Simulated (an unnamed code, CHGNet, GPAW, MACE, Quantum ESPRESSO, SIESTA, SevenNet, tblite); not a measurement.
# Running AlN/GaN superlattice along [0001] (64 atoms) with SIESTA

Wanted: SIESTA inputs and outputs for AlN/GaN superlattice along [0001] (64 atoms), checked against a plane-wave reference.

Method: the method is named at each step, in SIESTA 5.4.2.

**1. The structure**

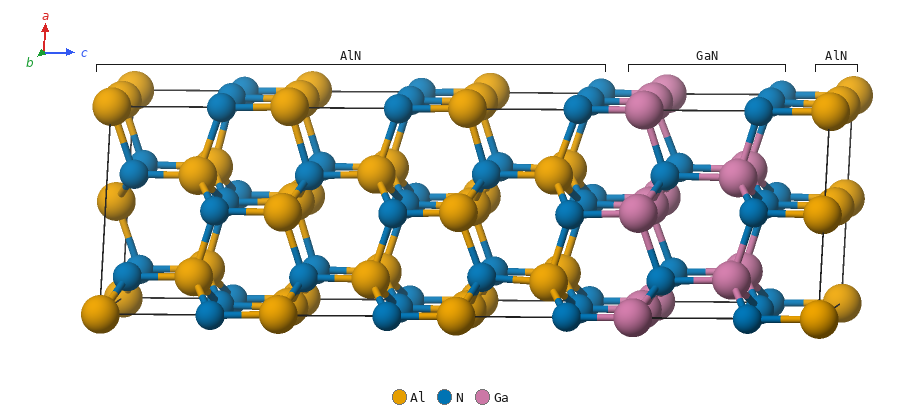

Start, viewed from the side, with the c axis across the page; aluminium orange, nitrogen blue, gallium pink. Bonds to atoms that aren't drawn are left out. Some periodic images of atoms are drawn too.

The cell holds 64 atoms: 24 Al, 32 N and 8 Ga. Cell: a = 6.378 Å, b = 6.378 Å, c = 19.950 Å, α = 90.0°, β = 90.0°, γ = 120.0°. Wurtzite lattice with in-plane constant 3.189 Å; 3 periods of AlN and 1 of GaN along [0001], 2 x 2 in-plane cells; the two parts stretched along z by 0.9492 and 1.0; every coordinate displaced by a Gaussian of 0.02 Å. Then every atom was moved at random, 0.02 Å r.m.s. a Cartesian component. Regions: AlN, 48 atoms (24 Al and 24 N); GaN, 16 atoms (8 Ga and 8 N). The structure's axis is c.

The yardstick, on the same geometry:

| Item | Value |
| --- | --- |
| method | Kohn-Sham DFT, PBE, GBRV 1.5 ultrasoft pseudopotentials, plane waves (Quantum ESPRESSO 7.5); gbrv-pbe-1.5, cutoffs 40/200 Ry, Γ point |
| r.m.s. force component | 0.9268 eV/Å |
| longest force | 5.008 eV/Å |
| pressure | 1.533 GPa |
| gap (highest filled to lowest empty level) | 2.537 eV |
| time | 6 min on 2 MPI ranks of Arm Neoverse N1, shared host |
| CPU time | 12 min |

**2. PBE, DZP, shift 0.01 Ry, mesh 500 Ry**

Method: Kohn-Sham DFT, PBE, PseudoDojo 0.4.1 norm-conserving pseudopotentials (converted to PSML), numerical atomic orbitals (DZP), diagonalisation.

The .psml files are PseudoDojo norm-conserving potentials that we converted to this format, checked against plane waves on the same files for H, C, O, Si, Ge and Ca alone.

Contents of input.fdf:

```
SystemLabel cell
NumberOfAtoms 64
NumberOfSpecies 3
%block ChemicalSpeciesLabel
  1 13 Al
  2 7 N
  3 31 Ga
%endblock ChemicalSpeciesLabel
LatticeConstant 1.0 Ang
%block LatticeVectors
  6.37800 0.00000 0.00000
  -3.18900 5.52351 0.00000
  0.00000 0.00000 19.94981
%endblock LatticeVectors
PAO.BasisSize DZP
PAO.EnergyShift 0.01 Ry
XC.Functional GGA
XC.Authors PBE
MeshCutoff 500 Ry
%block kgrid_Monkhorst_Pack
  1 0 0 0.0
  0 1 0 0.0
  0 0 1 0.0
%endblock kgrid_Monkhorst_Pack
SolutionMethod diagon
OccupationFunction FD
ElectronicTemperature 580 K
SCF.Mixer.Method Pulay
SCF.Mixer.Weight 0.05
SCF.Mixer.History 8
SCF.Mix Hamiltonian
MaxSCFIterations 300
SCF.DM.Tolerance 1e-04
SCF.H.Tolerance 1.0e-3 eV
WriteForces T
Write.HirshfeldPop T
Write.VoronoiPop T
Write.DM F
Write.H F
XML.Write F
AtomicCoordinatesFormat Fractional
%block AtomicCoordinatesAndAtomicSpecies
  0.99871 0.00201 0.00054 1
  0.16398 0.33772 0.03082 2
  0.16888 0.33161 0.12295 1
  0.99743 0.99625 0.15316 2
  0.00416 0.00401 0.24794 1
  0.16819 0.33212 0.27621 2
  0.15886 0.32775 0.36867 1
  0.99796 0.99402 0.39922 2
  0.00202 0.00039 0.49522 1
  0.16729 0.33062 0.52390 2
  0.15883 0.32859 0.61796 1
  0.00081 0.99426 0.64907 2
  0.00006 0.99758 0.74114 3
  0.16808 0.33703 0.77369 2
  0.17487 0.33729 0.87094 3
  0.99707 0.99781 0.90068 2
  0.98960 0.49568 0.99934 1
  0.16771 0.82851 0.02992 2
  0.16907 0.83517 0.12252 1
  0.00640 0.49687 0.15087 2
  0.00074 0.50339 0.24697 1
  0.16941 0.82886 0.27529 2
  0.16433 0.84113 0.36878 1
  0.99909 0.50087 0.39979 2
  0.99362 0.48994 0.49478 1
  0.17780 0.84122 0.52323 2
  0.15426 0.82264 0.61585 1
  0.00262 0.50842 0.65037 2
  0.00060 0.49805 0.73835 3
  0.16493 0.83000 0.77239 2
  0.17248 0.84192 0.87073 3
  0.00346 0.50053 0.90145 2
  0.50237 0.00662 0.99719 1
  0.66851 0.34035 0.02883 2
  0.66025 0.33330 0.12624 1
  0.49968 0.00002 0.15172 2
  0.49561 0.99757 0.24615 1
  0.66555 0.33251 0.27604 2
  0.66177 0.33826 0.37110 1
  0.49336 0.00221 0.39965 2
  0.50046 0.00111 0.49064 1
  0.66920 0.33164 0.52331 2
  0.66167 0.32972 0.61856 1
  0.49356 0.99534 0.64558 2
  0.50312 0.00279 0.74086 3
  0.67294 0.33306 0.77341 2
  0.66466 0.32983 0.86939 3
  0.50952 0.00533 0.90171 2
  0.50293 0.49969 0.99866 1
  0.66093 0.82909 0.03153 2
  0.65676 0.83036 0.12026 1
  0.50351 0.50702 0.15004 2
  0.50923 0.50681 0.24797 1
  0.66068 0.83414 0.27569 2
  0.66852 0.83290 0.36839 1
  0.49944 0.49366 0.40038 2
[... 4 atom lines left out ...]
  0.49939 0.50865 0.74080 3
  0.67120 0.83367 0.77017 2
  0.66407 0.83467 0.87180 3
  0.51247 0.51335 0.90079 2
%endblock AtomicCoordinatesAndAtomicSpecies
```

Started as:

```sh
$ OMP_NUM_THREADS=1 mpirun -np 2 siesta < input.fdf > output.txt
```

The log of the run:

```text
Version         : 5.4.2
reinit: System Name:
reinit: System Label: cell
initatom: Reading input for the pseudopotentials and atomic orbitals ----------
Species number:   1 Atomic number:   13 Label: Al
Species number:   2 Atomic number:    7 Label: N
Species number:   3 Atomic number:   31 Label: Ga
Ground state valence configuration (from tables):   3s02  3p01  3d00  4f00
Ground state valence configuration (from tables):   2s02  2p03  3d00  4f00
Ground state valence configuration (from tables):   4s02  4p01  4d00  4f00
---- Processing specs for species: Al
GGA--PBE XC_GGA_X_PBE--XC_GGA_C_PBE pb
---- Processing specs for species: N
GGA--PBE XC_GGA_X_PBE--XC_GGA_C_PBE pb
---- Processing specs for species: Ga
GGA--PBE XC_GGA_X_PBE--XC_GGA_C_PBE pb
Semicore shell(s) with 10 electrons included in the valence for Ga
Semicore shell(s): 3d
Fallback to non-perturbative polarization scheme for Ga
Please see the manual if this is not desired in principle
Al pseudopotential only contains V_ls up to l=2 -- lmxkb reset.
N pseudopotential only contains V_ls up to l=1 -- lmxkb reset.
Ga pseudopotential only contains V_ls up to l=2 -- lmxkb reset.
Using PAO.SplitTailNorm
%block ChemicalSpeciesLabel
    1   13 Al                      # Species index, atomic number, species label
    2    7 N                       # Species index, atomic number, species label
    3   31 Ga                      # Species index, atomic number, species label
%endblock ChemicalSpeciesLabel
%block PAO.Basis                 # Define Basis set
Al                    2                    # Species label, number of l-shells
 n=3   0   2                         # n, l, Nzeta
   6.130      4.449
   1.000      1.000
 n=3   1   2 P   1                   # n, l, Nzeta, Polarization, NzetaPol
   7.969      5.883
[...]
N                     2                    # Species label, number of l-shells
 n=2   0   2                         # n, l, Nzeta
[...]
n=2   1   2 P   1                   # n, l, Nzeta, Polarization, NzetaPol
[...]
Ga                    4                    # Species label, number of l-shells
 n=4   0   2                         # n, l, Nzeta
[...]
n=4   1   2                         # n, l, Nzeta
   7.969      5.866
   1.000      1.000
 n=3   2   1                         # n, l, Nzeta
   3.094
   1.000
 n=4   2   1                         # n, l, Nzeta
   7.969
   1.000
%endblock PAO.Basis
coor:   Atomic-coordinates input format  =     Fractional
siesta: System type = bulk
initatomlists: Number of atoms, orbitals, and projectors:     64   872   832
siesta: ******************** Simulation parameters ****************************
Total number of electrons:   336.000000
Total ionic charge:   336.000000
 Kpoints in:            1 . Kpoints trimmed:            1
siesta: k-grid: Number of k-points = 1
siesta: k-points from Monkhorst-Pack grid
siesta: k-cutoff (effective) =     3.189 Ang
siesta: k-point supercell and displacements
siesta: k-grid:     1     0     0      0.000
siesta: k-grid:     0     1     0      0.000
siesta: k-grid:     0     0     1      0.000
                     ====================================
                        Single-point calculation
                     ====================================
outcell: Unit cell vectors (Ang):
        6.378000    0.000000    0.000000
       -3.189000    5.523510    0.000000
        0.000000    0.000000   19.949810
outcell: Cell vector modules (Ang)   :    6.378000    6.378000   19.949810
outcell: Cell angles (23,13,12) (deg):     90.0000     90.0000    120.0000
outcell: Cell volume (Ang**3)        :    702.8108
Gamma-point calculation with interaction between periodic images
Gamma-point calculation with interaction between periodic images
Some features might not work optimally:
Some features might not work optimally:
e.g. DM initialization from atomic data
e.g. DM initialization from atomic data
new_DM -- step:     1
Initializing Density Matrix...
Attempting to read DM from file... Failed...
DM filled with atomic data:
InitMesh: MESH = 80 x 80 x 270 = 1728000
InitMesh: Mesh cutoff (required, used) =   500.000   506.235 Ry
stepf: Fermi-Dirac step function
        iscf     Eharris(eV)        E_KS(eV)     FreeEng(eV)     dDmax    Ef(eV) dHmax(eV)
   scf:    1   -26910.576378   -27150.332960   -27150.332960  1.752295 -6.192074 10.420824
   scf:    2   -27186.198685   -27168.664424   -27168.664424  0.028295 -6.014799  9.019994
   scf:    3   -27245.444362   -27225.429046   -27225.429046  0.186199 -4.556590  1.206660
[...]
scf:   16   -27225.714985   -27225.714985   -27225.714985  0.000012 -4.529391  0.001194
   scf:   17   -27225.714986   -27225.714986   -27225.714986  0.000040 -4.529314  0.000473
SCF Convergence by DM+H criterion
max |DM_out - DM_in|         :     0.0000404052
max |H_out - H_in|      (eV) :     0.0004729915
SCF cycle converged after 17 iterations
Using DM_out to compute the final energy and forces
siesta: E_KS(eV) =           -27225.7150
siesta: E_KS - E_eggbox =    -27225.7150
siesta: Atomic forces (eV/Ang):
     1    0.197112   -0.188273   -0.073838
     2    0.500124   -0.611365   -1.756302
     3   -0.276564   -0.122108    1.003533
[...]
63    0.798611    0.496162   -1.340137
    64   -0.273022   -1.492862    1.445748
----------------------------------------
   Tot    0.002260   -0.001782   -0.013748
----------------------------------------
   Max    5.085149
   Res    0.974739    sqrt( Sum f_i^2 / 3N )
----------------------------------------
   Max    5.085149    constrained
Stress tensor Voigt[x,y,z,yz,xz,xy] (kbar):      -16.37      -19.86      -49.84       -0.47        6.34        2.80
(Free)E + p*V (eV/cell)   -27213.1297
Target enthalpy (eV/cell)   -27225.7150
siesta: Program's energy decomposition (eV):
siesta: Ebs     =     -4645.592675
siesta: Eions   =     35928.147199
siesta: Ena     =      5083.280332
siesta: Ekin    =     20616.410490
siesta: Enl     =     -8988.125576
siesta: DEna    =       -35.936916
siesta: DUscf   =        33.353256
siesta: Ex      =     -7475.994440
siesta: Ec      =      -530.554932
siesta: Exc     =     -8006.549372
siesta: Eharris =    -27225.714986
siesta: Etot    =    -27225.714986
siesta: FreeEng =    -27225.714986
siesta: Final energy (eV):
siesta:  Band Struct. =   -4645.592675
siesta:       Kinetic =   20616.410490
siesta:       Hartree =   21778.828992
siesta:         Exch. =   -7475.994440
siesta:         Corr. =    -530.554932
siesta:   Exch.-corr. =   -8006.549372
siesta:  Ion-electron =  -62118.493113
siesta:       Ion-ion =     504.088018
siesta:         Total =  -27225.714986
siesta:         Fermi =      -4.529314
siesta: Stress tensor (static) (eV/Ang**3):
siesta:    -0.010218    0.001750    0.003958
siesta:     0.001750   -0.012397   -0.000294
siesta:     0.003958   -0.000294   -0.031107
siesta: Cell volume =        702.810795 Ang**3
siesta: Pressure (static):
siesta:                Solid            Molecule  Units
siesta:           0.00019503         -0.00040262  Ry/Bohr**3
siesta:           0.01790714         -0.03696693  eV/Ang**3
siesta:          28.69040168        -59.22754473  kBar
    Orbital volume contribution        =          46.037207 eV
    (Free)E + p_basis*V_orbitals       =      -27179.677778 eV
    (Free)Eharris+ p_basis*V_orbitals  =      -27179.677778 eV
Hirshfeld Atomic Populations:
Atom #   charge [q] valence [e]  Species
     1     0.328713    2.671287  Al
     2    -0.343339    5.343339  N
     3     0.326436    2.673564  Al
     4    -0.341489    5.341489  N
     5     0.342528    2.657472  Al
     6    -0.340270    5.340270  N
[...]
13     0.382798   12.617202  Ga
[...]
15     0.377871   12.622129  Ga
[...]
29     0.384436   12.615564  Ga
[...]
--------------------
 Total     0.000011
Voronoi Atomic Populations:
Atom #   charge [q] valence [e]  Species
[...]
57     0.438105    2.561895  Al
[...]
59     0.413399    2.586601  Al
[...]
61     0.463479   12.536521  Ga
    62    -0.455711    5.455711  N
    63     0.476619   12.523381  Ga
    64    -0.448569    5.448569  N
--------------------
 Total     0.000011
```

Banners, paths, timers and routine set-up lines are dropped from the logs unmarked, and long logs keep their key lines alone; longer cuts are marked.

Compared with the plane-wave run:

| Quantity | Value |
| --- | --- |
| r.m.s. force component | 0.9747 eV/Å |
| r.m.s. difference of force components | 55.86 meV/Å |
| longest difference of force vectors | 252.3 meV/Å |
| force difference over r.m.s. force | 6.027 % |
| slope of forces against the reference's | 1.051 |
| correlation of force components | 0.9995 |
| gap (highest filled to lowest empty level) | 2.612 eV |
| gap difference | 0.0755 eV |
| pressure | 2.869 GPa |
| pressure difference | 1.336 GPa |

Length of the force difference by element (eV/Å):

```
element  atoms   mean  most
     Al     24  0.083  0.15
     Ga      8  0.087  0.17
      N     32  0.090  0.25
```

Levels nearest the highest filled one (eV from it): -1.40, -1.37, -1.21, -1.16, -1.16, -1.03, -1.02, -0.58, -0.55, -0.46, -0.04, 0.00, 2.61, 3.52, 3.59, 3.67, 3.72, 3.79, 3.86, 3.93, 3.97, 4.04, 4.08, 4.10.

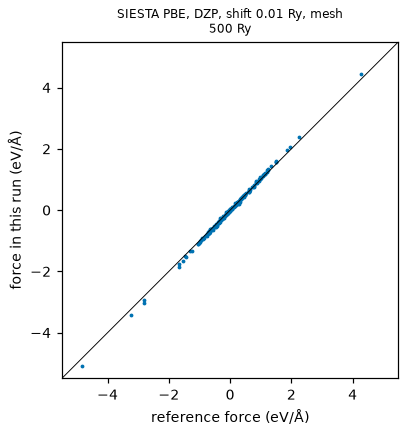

Force components against those of the reference; the line marks equality.

The surroundings of N28, which bears the longest force, nearest first, numbered as they follow in the input and with coordinates relative to it.

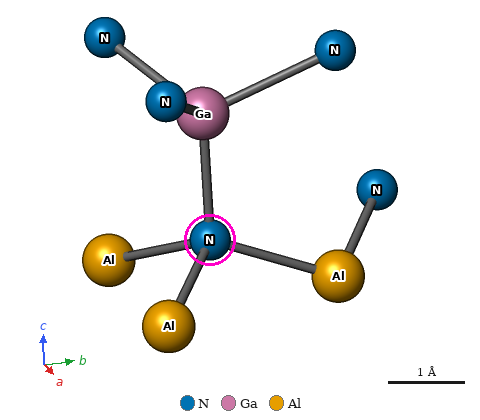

The atoms of the table, within 3.1 Å (arrows a, b, c point along x, y, z); some may hide others; the central atom is ringed.

```
atom      x      y      z  distance (Å)  bonds  Hirshfeld charge (e)     Fx     Fy  Fz (eV/Å)
 N28   0.00   0.00   0.00          0.00      4                 -0.34   0.06  -1.32      -5.09
Ga29   0.02  -0.06   1.76          1.76      4                  0.38  -0.04   0.22       4.44
Al27  -0.03   1.74  -0.69          1.87      4                  0.32   0.89   1.30       1.14
Al11   1.57  -0.99  -0.65          1.97      4                  0.34   1.01   0.41       1.21
Al43  -1.60  -0.99  -0.63          1.99      4                  0.31  -0.01  -0.08       0.40
 N30   0.01   1.78   2.43          3.01      4                 -0.37   0.34   0.44       0.21
 N46  -1.54  -0.97   2.45          3.06      4                 -0.37  -0.77   0.03      -0.50
 N14   1.60  -0.95   2.46          3.08      4                 -0.36   0.26  -0.32      -0.39
 N12  -1.56   2.68  -0.03          3.10      4                 -0.34  -0.69   0.59      -3.41
```

Forces lie 6.0 % from the reference's.

**3. PBE, SZ, shift 0.01 Ry, mesh 500 Ry**

Method: Kohn-Sham DFT, PBE, PseudoDojo 0.4.1 norm-conserving pseudopotentials (converted to PSML), numerical atomic orbitals (SZ), diagonalisation.

input.fdf, as its differences from that of step 2:

```diff
@@ -14,3 +14,3 @@
 %endblock LatticeVectors
-PAO.BasisSize DZP
+PAO.BasisSize SZ
 PAO.EnergyShift 0.01 Ry
```

Started as:

```sh
$ OMP_NUM_THREADS=1 siesta < input.fdf > output.txt
```

The log of the run:

```text
Version         : 5.4.2
reinit: System Name:
reinit: System Label: cell
initatom: Reading input for the pseudopotentials and atomic orbitals ----------
Species number:   1 Atomic number:   13 Label: Al
Species number:   2 Atomic number:    7 Label: N
Species number:   3 Atomic number:   31 Label: Ga
Ground state valence configuration (from tables):   3s02  3p01  3d00  4f00
[... lines left out ...]
SCF Convergence by DM+H criterion
[... lines left out ...]
SCF cycle converged after 14 iterations
[... lines left out ...]
   Max    5.125349
[... lines left out ...]
   Max    5.125349    constrained
Stress tensor Voigt[x,y,z,yz,xz,xy] (kbar):     -135.42     -139.69     -235.55       -0.71        9.62        4.83
[... lines left out ...]
siesta: FreeEng =    -27179.028919
[... lines left out ...]
siesta:         Fermi =      -3.823698
[... lines left out ...]
siesta:         170.21982055         86.00680937  kBar
[... lines left out ...]
    (Free)Eharris+ p_basis*V_orbitals  =      -27156.595848 eV
Hirshfeld Atomic Populations:
Atom #   charge [q] valence [e]  Species
     1     0.346278    2.653722  Al
     2    -0.355745    5.355745  N
     3     0.346337    2.653663  Al
     4    -0.359528    5.359528  N
     5     0.355921    2.644079  Al
     6    -0.354733    5.354733  N
[...]
13     0.361920   12.638080  Ga
[...]
15     0.362288   12.637712  Ga
[...]
29     0.363154   12.636846  Ga
[...]
--------------------
 Total     0.000010
Voronoi Atomic Populations:
Atom #   charge [q] valence [e]  Species
[...]
57     0.429716    2.570284  Al
[...]
59     0.407958    2.592042  Al
[...]
61     0.427539   12.572461  Ga
    62    -0.435530    5.435530  N
    63     0.449667   12.550333  Ga
    64    -0.427150    5.427150  N
--------------------
 Total     0.000010
```

Against the reference:

```yaml
r_m_s_force_component: 1.073 eV/Å
r_m_s_difference_of_force_components: 226.3 meV/Å
longest_difference_of_force_vectors: 863.9 meV/Å
force_difference_over_r_m_s_force: 24.42 %
slope_of_forces_against_the_reference_s: 1.141
correlation_of_force_components: 0.985
spacing_of_highest_filled_and_lowest_empty_level: 2.363 eV
gap_difference: -0.1742 eV
pressure: 17.02 GPa
pressure_difference: 15.49 GPa
```

This is a coarse setting, run to see what it loses.

Against the first run (6.0 %), the force difference from the reference is 24 %, with 296 basis functions against 872: the smaller basis costs accuracy.

**4. All runs compared**

Differences are against the plane-wave reference, forces as r.m.s. over components; share is that over the reference's r.m.s. force, slope the least-squares factor from reference forces to these. Total energies of different programs have different zeros and aren't compared.

| run | Δ force, r.m.s. (meV/Å) | share (%) | slope | Δ pressure (GPa) | Δ gap (eV) | cores | CPU time | memory (GiB) |
| --- | --- | --- | --- | --- | --- | --- | --- | --- |
| reference | - | - | - | - | - | 2 | 12 min | 0.73 |
| SIESTA PBE, DZP, shift 0.01 Ry, mesh 500 Ry | 55.9 | 6.03 | 1.051 | 1.34 | 0.0755 | 2 | - | - |
| SIESTA PBE, SZ, shift 0.01 Ry, mesh 500 Ry (coarse) | 226 | 24.4 | 1.141 | 15.5 | -0.174 | 1 | - | - |

Rows marked coarse were listed beforehand as settings not expected to be converged; some can still land near the reference.

CPU time is summed over cores on a shared host, where runs went side by side, so it is rough. Memory under MPI is the largest rank's times the ranks.

**5. Outcome**

```
nearest in forces : SIESTA PBE, DZP, shift 0.01 Ry, mesh 500 Ry, 6.0 %
```

What this shows: The PBE run in local orbitals, coarse settings apart, differs by 6.0 % (SIESTA PBE, DZP, shift 0.01 Ry, mesh 500 Ry); basis, grid and potentials can all enter. Runs with settings chosen to be coarse differ by 24 % (SIESTA PBE, SZ, shift 0.01 Ry, mesh 500 Ry), their programs' other errors included. SIESTA PBE, SZ, shift 0.01 Ry, mesh 500 Ry stiffens the forces by a factor of 1.14 while following their directions (correlation 0.985); the slopes of the 2 SIESTA runs lie between 1.05 and 1.14. At the same functional, gaps differ from the reference's 2.54 eV by between -0.17 and +0.08 eV. These are spacings on the run's k-points, which needn't hold the band edges. In pressure, SIESTA PBE, SZ, shift 0.01 Ry, mesh 500 Ry misses by +15.5 GPa, at the same functional. The potentials hold different valence shells: 384 electrons in the reference, 336 in SIESTA; this bears on differences. The reference's pressure holds the uncorrected Pulay stress of its 40 Ry basis, so small pressure differences, and their order, may be the reference's own error. The cell is under 6 Å thick along two periodic directions, so every atom has periodic images of itself close by, which move with it and show among its neighbours and in g(r). The host structure and its lattice constant were typed by rule, without a check against the phase diagram. The reference's pressure of 1.5 GPa belongs to a cell and atoms that aren't relaxed at this level. The electronic-structure runs sample only Γ, in a cell whose shortest periodic width is 6 Å.

[Also dropped from logs without a mark: logging warnings of Python, and SIESTA's first energy breakdown and zero terms.]

[Logs are printed without paths, hosts, clocks, repeated set-up lines and the standing remarks that a program may print on its own settings, such as how far it seeks lower states.]

[Hosts, paths, dates, database ids (printed as entryN), source tags and the programs' standing remarks are cut or masked in the printed files.]
